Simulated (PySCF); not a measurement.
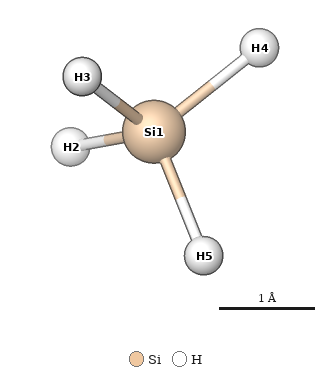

Figure 1. The structure as given in the input (ball-and-stick view, seen on its broad side; atoms are numbered from 1 in the order of the input).

Geometry relaxation of SiH$_{4}$

System: SiH$_{4}$ (silane), SMILES [SiH4].
Method: PBE0-D3(BJ)/ma-def2-SVP geometry optimisation, gas phase (PySCF 2.14.0).

## Input file
```
{"job": {"xc": "PBE0", "basis": "ma-def2-SVP", "d3": "d3bj", "grid": 1, "kind": "geom"}, "charge": 0, "multiplicity": 1}
Si     0.003497     0.001148    -0.006926
H     -0.180222     1.203474    -0.815741
H     -0.716466     0.149267     1.255352
H      1.426005    -0.191517     0.263611
H     -0.515570    -1.156667    -0.730666
```

The first line tells a small driver script what to run in PySCF; the rest is the geometry in Å.

Launched with:
```bash
OMP_NUM_THREADS=1 python <driver script> task.json out
```

## What the program printed
```
step   0  E = -291.65325184  max force = 0.012025
step   1  E = -291.65470958  max force = 0.000240
step   2  E = -291.65471023  max force = 0.000019
optimisation converged
```

## Trajectory as extended XYZ (Å, eV, eV/Å), 3 frames, from step=0 to step=2
```
5
Properties=species:S:1:pos:R:3:forces:R:3 step=0 energy=-7936.28922
Si    0.0035    0.0011   -0.0069    0.0010  -0.0012   0.0007
H    -0.1802    1.2035   -0.8157   -0.0798   0.5234  -0.3523
H    -0.7165    0.1493    1.2553   -0.3129   0.0649   0.5490
H     1.4260   -0.1915    0.2636    0.6183  -0.0836   0.1168
H    -0.5156   -1.1567   -0.7307   -0.2266  -0.5035  -0.3142
5
Properties=species:S:1:pos:R:3:forces:R:3 step=1 energy=-7936.32889
Si    0.0034    0.0011   -0.0069   -0.0001   0.0003  -0.0002
H    -0.1844    1.2300   -0.8342    0.0016  -0.0107   0.0069
H    -0.7316    0.1537    1.2840    0.0069  -0.0009  -0.0107
H     1.4577   -0.1963    0.2684   -0.0124   0.0012  -0.0028
H    -0.5287   -1.1826   -0.7457    0.0041   0.0100   0.0069
5
Properties=species:S:1:pos:R:3:forces:R:3 step=2 energy=-7936.32891
Si    0.0034    0.0011   -0.0069    0.0000   0.0000   0.0000
H    -0.1844    1.2291   -0.8344    0.0001  -0.0009   0.0003
H    -0.7300    0.1547    1.2840    0.0010   0.0004  -0.0005
H     1.4572   -0.1970    0.2671   -0.0008  -0.0002  -0.0007
H    -0.5298   -1.1822   -0.7442   -0.0003   0.0007   0.0009
```

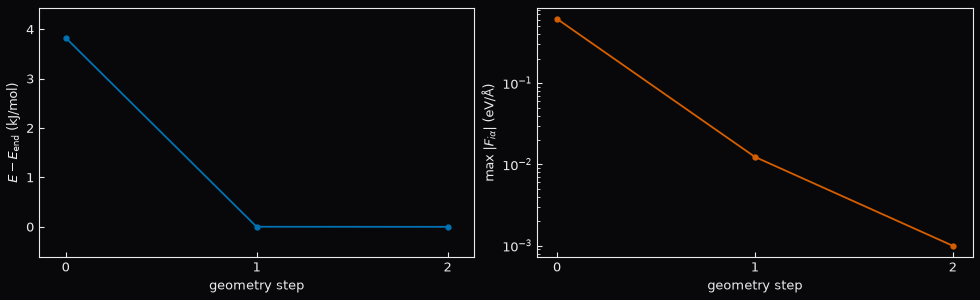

Figure 2. Progress of the relaxation, step by step (steps are counted from 0).

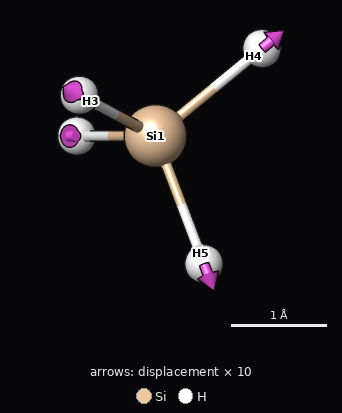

Figure 3. The starting structure with the displacements as pink arrows, magnified 10 times (ball-and-stick view, seen on its broad side). The two geometries are laid on each other by the best rigid fit. The energy falls by 3.83 kJ/mol in 2 geometry steps. The largest force component goes from 0.62 to 0.001 eV/Å. The largest moves after the best rigid fit, 0.032 Å, are those of H2, H3, H4 and H5. Si stays in place. Distances before and after: Si1–H2 1.461 → 1.493 Å. (Atoms are counted from 1 in the order of the input.)

## Summary

```csv
quantity,value
outcome,converged
total energy,−291.654710 hartree
dipole moment,0.00 D
point group,Td
hardware,"1 CPU thread, shared host"
wall time,0.99 s
peak memory,0.25 GiB
```

Hardware: one thread of Arm Neoverse V2. The machine was shared with other jobs.
